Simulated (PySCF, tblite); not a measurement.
# C4H12Ge: changes of charge

Wanted: changes of charge for C4H12Ge (`[CH3][Ge]([CH3])([CH3])[CH3]`).

Computed with tblite 0.8.0 and PySCF 2.14.0 and routines of our own; the level stands in each step. Atoms count from 0.

## Step 1: The system as given

17 atoms, charge 0, multiplicity 1; geometry from: start built from the parent or by distance geometry.

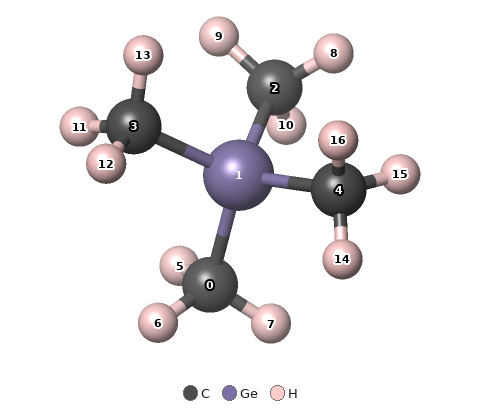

The starting geometry (carbon dark grey, germanium purple, hydrogen pink).

## Step 2: Optimising the geometry with GFN2-xTB

The job: settings as JSON, then the geometry in Å.

```
{"job": {"kind": "relax", "xc": "GFN2-xTB", "basis": "xTB"}, "charge": 0, "multiplicity": 1}
C     -0.185100    -1.076000    -1.612000
Ge     0.031000    -0.076500     0.016200
C     -0.068100     1.809000    -0.399300
C     -1.445200    -0.407000     1.197800
C      1.771600    -0.383600     0.836100
H     -0.909300    -0.491000    -2.270900
H     -0.661100    -2.062600    -1.408300
H      0.778000    -1.170400    -2.113700
H      0.732200     2.305000     0.156700
H     -1.068500     2.223900    -0.048700
H      0.021400     1.887500    -1.498900
H     -2.377300    -0.286000     0.604100
H     -1.502900    -1.429500     1.655900
H     -1.499500     0.354200     2.003400
H      2.144900    -1.364800     0.532800
H      2.455900     0.389600     0.416100
H      1.767900    -0.197800     1.913000
```

The run is started by

```console
> OMP_NUM_THREADS=1 python redox_run.py task.json out
```

This one command runs all jobs of the session in turn.

The program printed:

```text
step      E/eV     max force
  0    -450.73786    1.997
  1    -450.93772    0.747
  2    -451.00495    0.514
  3    -451.03690    0.422
  4    -451.09657    0.374
  5    -451.11383    0.296
  6    -451.12852    0.403
  7    -451.14363    0.357
  8    -451.15470    0.216
  9    -451.15920    0.105
 10    -451.16084    0.088
 11    -451.16215    0.098
 12    -451.16387    0.110
 13    -451.16572    0.107
 14    -451.16782    0.120
 15    -451.17069    0.165
 16    -451.17507    0.203
 17    -451.18089    0.231
 18    -451.18681    0.238
 19    -451.19095    0.136
 20    -451.19287    0.119
 21    -451.19407    0.082
 22    -451.19508    0.101
 23    -451.19583    0.082
 24    -451.19644    0.081
 25    -451.19700    0.068
 26    -451.19752    0.077
 27    -451.19791    0.063
 28    -451.19814    0.028
 29    -451.19830    0.027
 30    -451.19849    0.053
 31    -451.19885    0.091
 32    -451.19957    0.127
 33    -451.20086    0.140
 34    -451.20277    0.122
 35    -451.20535    0.118
 36    -451.20855    0.101
 37    -451.21171    0.153
 38    -451.21497    0.141
 39    -451.21509    0.152
 40    -451.21702    0.096
 41    -451.21793    0.069
 42    -451.21885    0.080
 43    -451.22059    0.093
 44    -451.22205    0.101
 45    -451.22320    0.083
 46    -451.22379    0.045
 47    -451.22411    0.045
 48    -451.22438    0.043
 49    -451.22472    0.051
 50    -451.22504    0.052
 51    -451.22542    0.053
 52    -451.22617    0.080
 53    -451.22745    0.130
 54    -451.22947    0.171
 55    -451.23171    0.137
 56    -451.23085    0.190
 57    -451.23292    0.158
 58    -451.23407    0.066
 59    -451.23464    0.073
 60    -451.23562    0.129
 61    -451.23663    0.072
 62    -451.23770    0.055
 63    -451.23842    0.050
 64    -451.23884    0.048
 65    -451.23930    0.043
 66    -451.23974    0.032
 67    -451.23990    0.029
 68    -451.23996    0.020
 69    -451.24000    0.017
 70    -451.24008    0.020
 71    -451.24017    0.023
 72    -451.24026    0.023
 73    -451.24032    0.019
 74    -451.24037    0.014
 75    -451.24041    0.014
 76    -451.24046    0.019
 77    -451.24054    0.023
 78    -451.24065    0.027
 79    -451.24078    0.025
 80    -451.24097    0.030
 81    -451.24120    0.035
 82    -451.24144    0.036
 83    -451.24158    0.026
 84    -451.24162    0.026
 85    -451.24166    0.018
 86    -451.24168    0.013
 87    -451.24172    0.012
 88    -451.24174    0.011
 89    -451.24176    0.013
 90    -451.24179    0.018
 91    -451.24185    0.025
 92    -451.24195    0.027
 93    -451.24209    0.026
 94    -451.24223    0.027
 95    -451.24236    0.027
 96    -451.24249    0.033
 97    -451.24260    0.032
 98    -451.24271    0.027
 99    -451.24292    0.019
100    -451.24303    0.016
101    -451.24313    0.017
102    -451.24319    0.015
103    -451.24321    0.011
104    -451.24323    0.008
```

The steps of the relaxation: (not every step is listed)

| step | energy from step 0 (eV) | largest force (eV/Å) |
| --- | --- | --- |
| 0 | 0.0000 | 1.9974 |
| 1 | -0.1999 | 0.7468 |
| 2 | -0.2671 | 0.5137 |
| 3 | -0.2990 | 0.4218 |
| 4 | -0.3587 | 0.3736 |
| 5 | -0.3760 | 0.2959 |
| 6 | -0.3907 | 0.4032 |
| 7 | -0.4058 | 0.3568 |
| 8 | -0.4168 | 0.2157 |
| 17 | -0.4430 | 0.2309 |
| 26 | -0.4597 | 0.0767 |
| 35 | -0.4675 | 0.1184 |
| 44 | -0.4842 | 0.1013 |
| 53 | -0.4896 | 0.1305 |
| 62 | -0.4998 | 0.0555 |
| 71 | -0.5023 | 0.0229 |
| 80 | -0.5031 | 0.0305 |
| 89 | -0.5039 | 0.0125 |
| 98 | -0.5048 | 0.0269 |
| 99 | -0.5051 | 0.0189 |
| 100 | -0.5052 | 0.0163 |
| 101 | -0.5053 | 0.0173 |
| 102 | -0.5053 | 0.0150 |
| 103 | -0.5053 | 0.0112 |
| 104 | -0.5054 | 0.0081 |

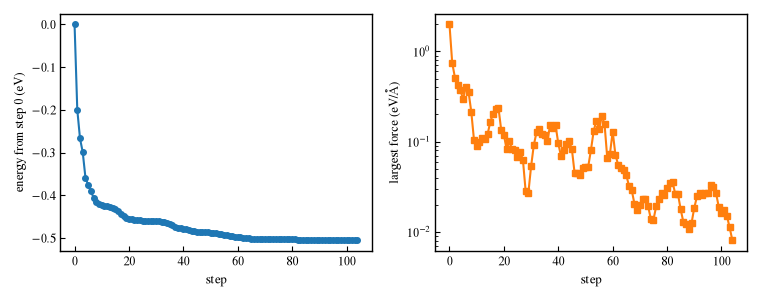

Energy and force, step by step.

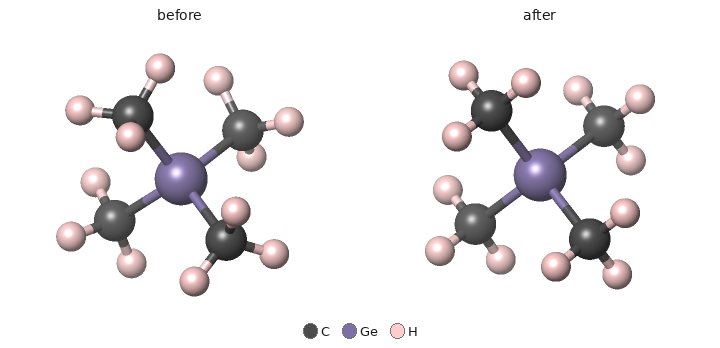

The geometry before (left) and after (right).

Distances of close pairs at the start and the end, largest changes first:

| bond | before (Å) | after (Å) | change (Å) |
| --- | --- | --- | --- |
| Ge1–C3 | 1.920 | 1.987 | +0.067 |
| C0–Ge1 | 1.923 | 1.987 | +0.065 |
| C0–H5 | 1.141 | 1.086 | -0.054 |
| Ge1–C2 | 1.933 | 1.987 | +0.054 |
| C2–H9 | 1.138 | 1.086 | -0.052 |
| Ge1–C4 | 1.948 | 1.987 | +0.039 |
| C3–H12 | 1.122 | 1.086 | -0.036 |
| C4–H15 | 1.115 | 1.086 | -0.029 |

The next job starts from the end point, and lists it.

## Step 3: Vibrational analysis with GFN2-xTB

The job: settings as JSON, then the geometry in Å.

```
{"job": {"kind": "ir", "xc": "GFN2-xTB", "basis": "xTB"}, "charge": 0, "multiplicity": 1}
C     -0.238147    -1.057739    -1.666123
Ge    -0.001923     0.001056    -0.001066
C     -0.072986     1.940169    -0.430051
C     -1.453092    -0.443872     1.281155
C      1.759393    -0.433121     0.810246
H     -1.191794    -0.834242    -2.135415
H     -0.206755    -2.122282    -1.453316
H      0.548974    -0.834753    -2.380315
H      0.066973     2.538024     0.465803
H     -1.031611     2.205458    -0.866135
H      0.705244     2.207628    -1.138685
H     -2.426740    -0.218386     0.856114
H     -1.432429    -1.499129     1.536722
H     -1.345700     0.126792     2.198872
H      1.828096    -1.491233     1.044973
H      2.568529    -0.187103     0.128842
H      1.909972     0.126795     1.728559
```

The program printed:

```text
mode    cm-1     km/mol
  1      90.7      0.00
  2     110.3      0.00
  3     111.0      0.00
  4     111.4      0.00
  5     151.7      0.00
  6     152.3      0.00
  7     165.4      3.15
  8     165.6      3.13
  9     165.9      3.17
 10     519.0      0.00
 11     581.0     60.45
 12     581.2     60.41
 13     581.6     60.37
 14     708.8      0.00
 15     708.9      0.00
 16     709.5      0.00
 17     801.3      0.30
 18     802.0      0.96
 19     804.6    186.77
 20     805.1    186.77
 21     805.3    185.76
 22    1325.2      3.45
 23    1325.3      3.52
 24    1325.4      3.45
 25    1331.5      0.00
 26    1466.0      0.00
 27    1466.2      0.00
 28    1466.6      0.00
 29    1469.7      0.00
 30    1470.1      0.00
 31    1476.2      0.61
 32    1476.5      0.62
 33    1476.7      0.62
 34    3020.4      0.08
 35    3020.5      0.05
 36    3020.9      0.14
 37    3023.4      1.03
 38    3024.7      9.20
 39    3024.9      4.81
 40    3025.3      6.53
 41    3026.1      0.05
 42    3026.5      0.91
 43    3029.3    117.53
 44    3029.8    117.13
 45    3029.9    115.19
ZPE 376.882  H(298)-E 406.606  G(298)-E 291.887 kJ/mol  S 384.77 J/(mol K)
```

Which atoms move in the most intense modes:

| cm⁻¹ | km/mol | atoms |
| --- | --- | --- |
| 581 | 60.5 | C4 35 %, C0 23 %, Ge1 20 % |
| 581 | 60.4 | C2 43 %, Ge1 20 %, C0 16 % |
| 805 | 186.8 | H7 16 %, H14 12 %, H15 11 % |
| 805 | 186.8 | H8 17 %, H13 11 %, H11 11 % |
| 805 | 185.8 | H5 15 %, H12 13 % |
| 3029 | 117.5 | H16 20 %, H11 16 %, H5 16 %, H9 11 % |
| 3030 | 117.1 | H7 17 %, H13 15 %, H15 11 % |
| 3030 | 115.2 | H12 26 %, H10 17 %, H14 16 %, H6 10 % |

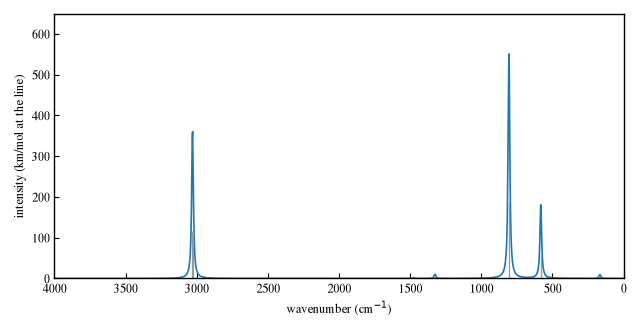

The infrared spectrum from these modes, unscaled. Lines are broadened to a width of 14 cm⁻¹ (Lorentzian).

## Step 4: Relaxing the molecule at PBE0-D3(BJ)/def2-SVP

The job, as its differences from that of step 3:

```diff
@@ -1,2 +1,2 @@
-{"job": {"kind": "ir", "xc": "GFN2-xTB", "basis": "xTB"}, "charge": 0, "multiplicity": 1}
+{"job": {"xc": "PBE0", "basis": "def2-SVP", "d3": "d3bj", "grid": 1, "kind": "geom"}, "charge": 0, "multiplicity": 1}
 C     -0.238147    -1.057739    -1.666123
```

The program printed:

```text
step   0  E = -2235.84863758  max force = 0.016832
step   1  E = -2235.85129196  max force = 0.003835
step   2  E = -2235.85138081  max force = 0.000290
step   3  E = -2235.85138175  max force = 0.000585
step   4  E = -2235.85139079  max force = 0.000185
optimisation converged
```

Run time: 82 s. Hardware: 1 thread of Arm Neoverse N1, shared host; peak memory 0.61 GiB.

Step by step:

| step | energy from step 0 (eV) | largest force component (eV/Å) |
| --- | --- | --- |
| 0 | 0.0000 | 0.8655 |
| 1 | -0.0722 | 0.1972 |
| 2 | -0.0746 | 0.0149 |
| 3 | -0.0747 | 0.0301 |
| 4 | -0.0749 | 0.0095 |

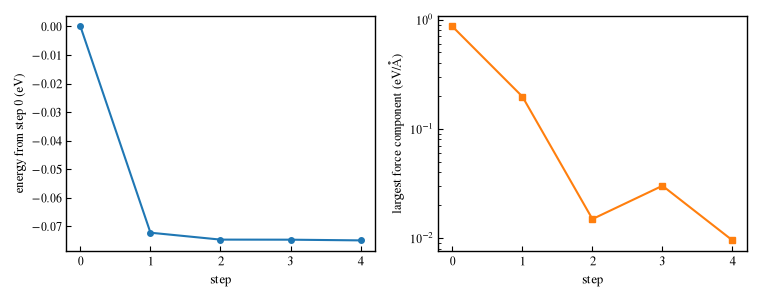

Energy and largest force along the relaxation.

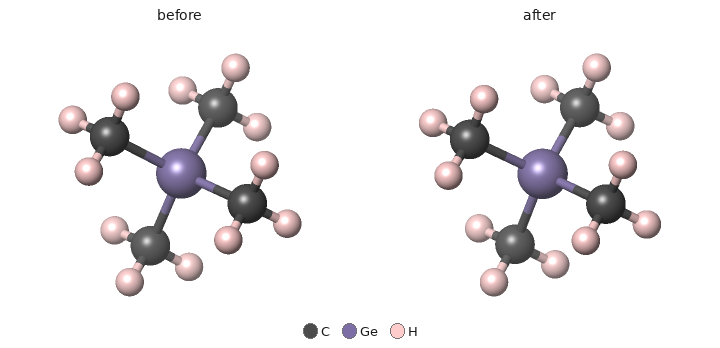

Before and after, at one scale.

Distances of close pairs at the start and the end, largest changes first:

| bond | before (Å) | after (Å) | change (Å) |
| --- | --- | --- | --- |
| C0–Ge1 | 1.987 | 1.957 | -0.030 |
| Ge1–C2 | 1.987 | 1.958 | -0.030 |
| Ge1–C4 | 1.987 | 1.958 | -0.030 |
| Ge1–C3 | 1.987 | 1.958 | -0.029 |
| C2–H10 | 1.086 | 1.101 | +0.015 |
| C0–H7 | 1.086 | 1.101 | +0.015 |
| C3–H11 | 1.086 | 1.101 | +0.015 |
| C4–H16 | 1.086 | 1.101 | +0.014 |

The end geometry stands in the next job.

| at the end point | value |
| --- | --- |
| rotational constants (GHz, main isotopes) | 2.880, 2.879, 2.877 |
| dipole moment (D) | 0.00 |

## Step 5: Harmonic vibrations (C4H12Ge): PBE0-D3(BJ)/def2-SVP

The job: settings as JSON, then the geometry in Å.

```
{"job": {"xc": "PBE0", "basis": "def2-SVP", "d3": "d3bj", "grid": 2, "kind": "hessian"}, "charge": 0, "multiplicity": 1}
C     -0.297357    -1.002107    -1.653958
Ge    -0.001023     0.002101    -0.000428
C     -0.090942     1.920949    -0.377707
C     -1.379488    -0.474160     1.305262
C      1.763490    -0.440515     0.722735
H     -1.275125    -0.754143    -2.093776
H     -0.273201    -2.084997    -1.459167
H      0.481860    -0.769609    -2.395492
H      0.052137     2.508235     0.541844
H     -1.068232     2.187805    -0.807556
H      0.690644     2.211391    -1.095971
H     -2.381703    -0.252403     0.908247
H     -1.335442    -1.546979     1.546289
H     -1.246790     0.093775     2.238459
H      1.833354    -1.515631     0.947071
H      2.556784    -0.186886     0.003515
H      1.951685     0.116978     1.652767
```

The program printed:

```text
coarse grid: 57800 points
cycle   1  E = -2235.7729180146  dE = -6.653e-01  |g| = 6.006e-01  |ddm| = 3.824e+00
cycle   2  E = -2235.7558084561  dE =  1.711e-02  |g| = 6.732e-01  |ddm| = 1.073e+00
cycle   3  E = -2235.8513559315  dE = -9.555e-02  |g| = 1.514e-02  |ddm| = 5.542e-01
cycle   4  E = -2235.8513607457  dE = -4.814e-06  |g| = 1.321e-02  |ddm| = 2.313e-02
cycle   5  E = -2235.8513907618  dE = -3.002e-05  |g| = 2.683e-04  |ddm| = 1.206e-02
cycle   6  E = -2235.8513907839  dE = -2.203e-08  |g| = 8.608e-05  |ddm| = 6.706e-04
final grid: 122336 points
cycle   7  E = -2235.8513592046  dE = -4.396e-08  |g| = 1.165e-04  |ddm| = 1.896e-03
cycle   8  E = -2235.8513592045  dE =  1.028e-10  |g| = 1.392e-04  |ddm| = 2.820e-04
cycle   9  E = -2235.8513592075  dE = -2.948e-09  |g| = 7.161e-06  |ddm| = 1.146e-04
cycle  10  E = -2235.8513592075  dE = -1.137e-11  |g| = 2.587e-06  |ddm| = 1.391e-05
converged SCF energy = -2235.8513592075

mode    cm-1
  1     123.0
  2     135.3
  3     135.4
  4     135.5
  5     167.9
  6     167.9
  7     184.1
  8     184.1
  9     184.2
 10     569.1
 11     611.1
 12     611.2
 13     611.5
 14     694.2
 15     694.2
 16     694.3
 17     828.8
 18     828.9
 19     830.9
 20     831.0
 21     831.1
 22    1247.8
 23    1248.0
 24    1248.1
 25    1261.3
 26    1428.4
 27    1428.4
 28    1428.5
 29    1432.2
 30    1432.2
 31    1444.8
 32    1444.8
 33    1444.8
 34    3058.9
 35    3058.9
 36    3059.0
 37    3060.1
 38    3167.2
 39    3167.4
 40    3167.5
 41    3167.6
 42    3168.0
 43    3168.6
 44    3168.8
 45    3168.8
ZPE 383.544  H(298)-E 412.163  G(298)-E 294.158 kJ/mol  S 395.79 J/(mol K)
```

Run time: 17 min. Hardware: 1 thread of Arm Neoverse N1, shared host; peak memory 2.1 GiB.

Zero-point energy 383.54 kJ/mol (xTB gave 376.88).

## Step 6: Single point (C₄H₁₂Ge): wB97X-D3(BJ)/ma-def2-TZVP

Geometry: PBE0-D3(BJ)/def2-SVP.

The job, as its differences from that of step 5:

```diff
@@ -1,2 +1,2 @@
-{"job": {"xc": "PBE0", "basis": "def2-SVP", "d3": "d3bj", "grid": 2, "kind": "hessian"}, "charge": 0, "multiplicity": 1}
+{"job": {"kind": "sp", "xc": "wB97X", "basis": "ma-def2-TZVP", "d3": "d3bj", "grid": 2}, "charge": 0, "multiplicity": 1}
 C     -0.297357    -1.002107    -1.653958
```

The program printed:

```text
coarse grid: 57800 points
cycle   1  E = -2236.7603673780  dE = -5.111e-01  |g| = 6.463e-01  |ddm| = 2.747e+00
cycle   2  E = -2236.7767123200  dE = -1.634e-02  |g| = 6.270e-01  |ddm| = 7.133e-01
cycle   3  E = -2236.8076256294  dE = -3.091e-02  |g| = 3.551e-02  |ddm| = 3.216e-01
cycle   4  E = -2236.8078930421  dE = -2.674e-04  |g| = 1.813e-02  |ddm| = 5.801e-02
cycle   5  E = -2236.8079746907  dE = -8.165e-05  |g| = 1.408e-03  |ddm| = 1.745e-02
cycle   6  E = -2236.8079757155  dE = -1.025e-06  |g| = 2.167e-04  |ddm| = 6.539e-03
final grid: 122336 points
cycle   7  E = -2236.8079479054  dE = -3.239e-08  |g| = 1.560e-04  |ddm| = 2.080e-03
cycle   8  E = -2236.8079479078  dE = -2.435e-09  |g| = 1.593e-04  |ddm| = 4.222e-04
cycle   9  E = -2236.8079479097  dE = -1.882e-09  |g| = 1.276e-05  |ddm| = 8.804e-05
converged SCF energy = -2236.8079479097
```

Run time: 38 s. Hardware: 1 thread of Arm Neoverse N1, shared host; peak memory 1.4 GiB.

## Step 7: Single point (C₄H₁₂Ge+ (doublet)): wB97X-D3(BJ)/ma-def2-TZVP

Geometry: PBE0-D3(BJ)/def2-SVP, that of another charge or spin state.

The job, as its differences from that of step 6:

```diff
@@ -1,2 +1,2 @@
-{"job": {"kind": "sp", "xc": "wB97X", "basis": "ma-def2-TZVP", "d3": "d3bj", "grid": 2}, "charge": 0, "multiplicity": 1}
+{"job": {"kind": "sp", "xc": "wB97X", "basis": "ma-def2-TZVP", "d3": "d3bj", "grid": 2}, "charge": 1, "multiplicity": 2}
 C     -0.297357    -1.002107    -1.653958
```

The program printed:

```text
final grid: 122336 points
cycle   1  E = -2236.4124933753  dE = -2.765e-02  |g| = 1.950e-01  |ddm| = 4.294e-01
cycle   2  E = -2236.4210776838  dE = -8.584e-03  |g| = 1.621e-01  |ddm| = 2.242e-01
cycle   3  E = -2236.4305209818  dE = -9.443e-03  |g| = 2.248e-02  |ddm| = 9.672e-02
cycle   4  E = -2236.4306999747  dE = -1.790e-04  |g| = 6.222e-03  |ddm| = 1.616e-02
cycle   5  E = -2236.4307945465  dE = -9.457e-05  |g| = 2.485e-03  |ddm| = 1.901e-02
cycle   6  E = -2236.4308055017  dE = -1.096e-05  |g| = 8.895e-04  |ddm| = 5.086e-03
cycle   7  E = -2236.4308077129  dE = -2.211e-06  |g| = 3.360e-04  |ddm| = 2.421e-03
cycle   8  E = -2236.4308079734  dE = -2.605e-07  |g| = 1.271e-04  |ddm| = 7.815e-04
cycle   9  E = -2236.4308080275  dE = -5.413e-08  |g| = 4.740e-05  |ddm| = 3.561e-04
cycle  10  E = -2236.4308080399  dE = -1.237e-08  |g| = 3.069e-05  |ddm| = 1.763e-04
cycle  11  E = -2236.4308080425  dE = -2.623e-09  |g| = 1.935e-05  |ddm| = 5.543e-05
converged SCF energy = -2236.4308080425
```

Wall time 78 s (1 thread of Arm Neoverse N1, shared host); peak memory 1.5 GiB.

## Step 8: Optimising the geometry with GFN2-xTB

This step treats C₄H₁₂Ge+ (doublet).

The job: settings as JSON, then the geometry in Å.

```
{"job": {"kind": "relax", "xc": "GFN2-xTB", "basis": "xTB"}, "charge": 1, "multiplicity": 2}
C     -0.281100    -1.008200    -1.659200
Ge    -0.011800     0.010800    -0.023400
C     -0.073500     1.913300    -0.374500
C     -1.382000    -0.459500     1.284700
C      1.760300    -0.444400     0.734100
H     -1.286100    -0.755900    -2.102600
H     -0.272800    -2.079200    -1.470200
H      0.493300    -0.760600    -2.390500
H      0.061100     2.501400     0.540600
H     -1.077600     2.185100    -0.802300
H      0.683700     2.207400    -1.102800
H     -2.390200    -0.259100     0.908100
H     -1.346600    -1.544600     1.562900
H     -1.239400     0.091900     2.229600
H      1.825900    -1.498700     0.947600
H      2.550400    -0.185000     0.024500
H      1.952900     0.123200     1.655800
```

The program printed:

```text
step      E/eV     max force
  0    -437.64198    1.808
  1    -437.77186    0.817
  2    -437.80342    0.325
  3    -437.81313    0.275
  4    -437.82359    0.154
  5    -437.82638    0.125
  6    -437.83082    0.147
  7    -437.83746    0.241
  8    -437.84588    0.279
  9    -437.85380    0.229
 10    -437.86014    0.157
 11    -437.86359    0.149
 12    -437.87126    0.216
 13    -437.87925    0.245
 14    -437.88545    0.189
 15    -437.88920    0.139
 16    -437.89179    0.146
 17    -437.89456    0.133
 18    -437.89686    0.094
 19    -437.89834    0.103
 20    -437.89964    0.103
 21    -437.90186    0.143
 22    -437.90613    0.218
 23    -437.91333    0.270
 24    -437.92280    0.371
 25    -437.93264    0.383
 26    -437.94297    0.307
 27    -437.95274    0.223
 28    -437.95909    0.205
 29    -437.96267    0.172
 30    -437.96451    0.094
 31    -437.96529    0.061
 32    -437.96576    0.053
 33    -437.96620    0.063
 34    -437.96661    0.066
 35    -437.96691    0.043
 36    -437.96711    0.030
 37    -437.96722    0.019
 38    -437.96728    0.016
 39    -437.96730    0.012
 40    -437.96732    0.006
```

Along the way: (not every step is listed)

| step | energy from step 0 (eV) | largest force (eV/Å) |
| --- | --- | --- |
| 0 | 0.0000 | 1.8081 |
| 1 | -0.1299 | 0.8166 |
| 2 | -0.1614 | 0.3249 |
| 3 | -0.1712 | 0.2754 |
| 4 | -0.1816 | 0.1544 |
| 5 | -0.1844 | 0.1254 |
| 6 | -0.1888 | 0.1468 |
| 7 | -0.1955 | 0.2411 |
| 8 | -0.2039 | 0.2792 |
| 10 | -0.2182 | 0.1572 |
| 12 | -0.2293 | 0.2165 |
| 14 | -0.2435 | 0.1889 |
| 16 | -0.2498 | 0.1464 |
| 18 | -0.2549 | 0.0942 |
| 20 | -0.2577 | 0.1030 |
| 22 | -0.2642 | 0.2181 |
| 24 | -0.2808 | 0.3713 |
| 26 | -0.3010 | 0.3074 |
| 28 | -0.3171 | 0.2046 |
| 30 | -0.3225 | 0.0939 |
| 32 | -0.3238 | 0.0533 |
| 34 | -0.3246 | 0.0659 |
| 35 | -0.3249 | 0.0427 |
| 36 | -0.3251 | 0.0301 |
| 37 | -0.3252 | 0.0192 |
| 38 | -0.3253 | 0.0155 |
| 39 | -0.3253 | 0.0118 |
| 40 | -0.3253 | 0.0062 |

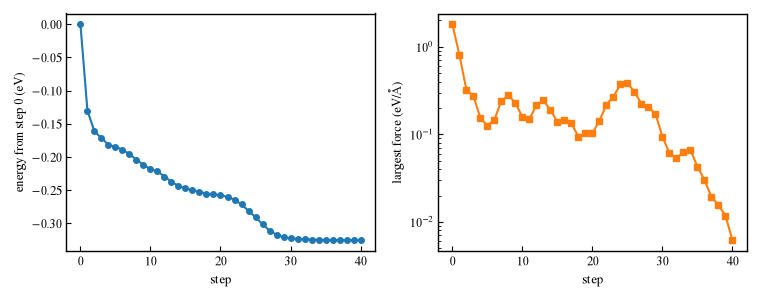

Energy and largest force along the relaxation.

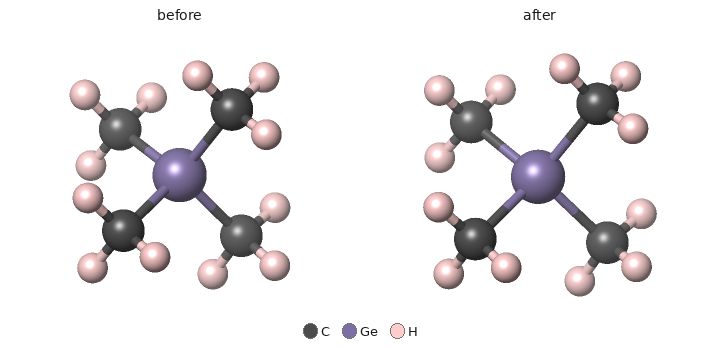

Before and after, at one scale.

Distances of close pairs at the start and the end, largest changes first:

| bond | before (Å) | after (Å) | change (Å) |
| --- | --- | --- | --- |
| Ge1–C2 | 1.936 | 2.024 | +0.088 |
| C0–Ge1 | 1.946 | 2.022 | +0.076 |
| Ge1–C3 | 1.952 | 2.023 | +0.071 |
| Ge1–C4 | 1.980 | 2.024 | +0.043 |
| C0–H5 | 1.127 | 1.086 | -0.041 |
| C2–H9 | 1.125 | 1.087 | -0.038 |
| C3–H12 | 1.121 | 1.086 | -0.034 |
| C3–H13 | 1.103 | 1.087 | -0.017 |

The next job starts from the end point, and lists it.

(Continued in part 2 of 2.)
